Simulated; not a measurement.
# States layer by layer in Sc/W(110)

The density of states of Sc/W(110), projected onto the atoms of each layer (PBE-D3(BJ), 6 × 6 k-points in the plane). Symbols along the top name the layers, the dashed line is the Fermi level. The brightest or darkest 1 % of values share one colour.

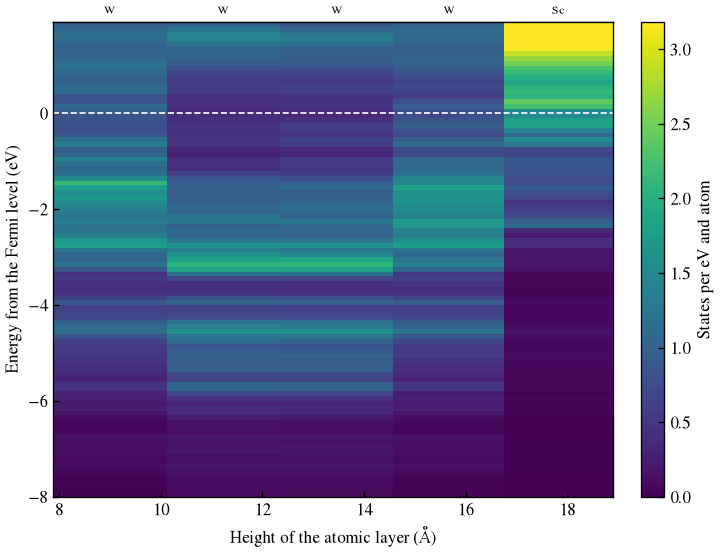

Within 1 eV of the Fermi level the Sc layer at 17.8 Å (one atom a cell, where full layers have four) has the most states, 1.65 per eV and atom, and the W layer at 11.2 Å the fewest, 0.48. There is one Sc atom to 28.2 Å² of surface. Sc sits on the upper face alone. The lower face is bare. Only some of the empty bands were computed, so the map stops below the last of them and may lack states near its top. Spin–orbit coupling is left out.

Measured cost: 7.7 min on 4 threads of Arm Neoverse V2, shared host (relaxation of atoms and DOS, PBE-D3(BJ), ScW16, 17 atoms, k-mesh 6×6×1, cutoff 420 eV).
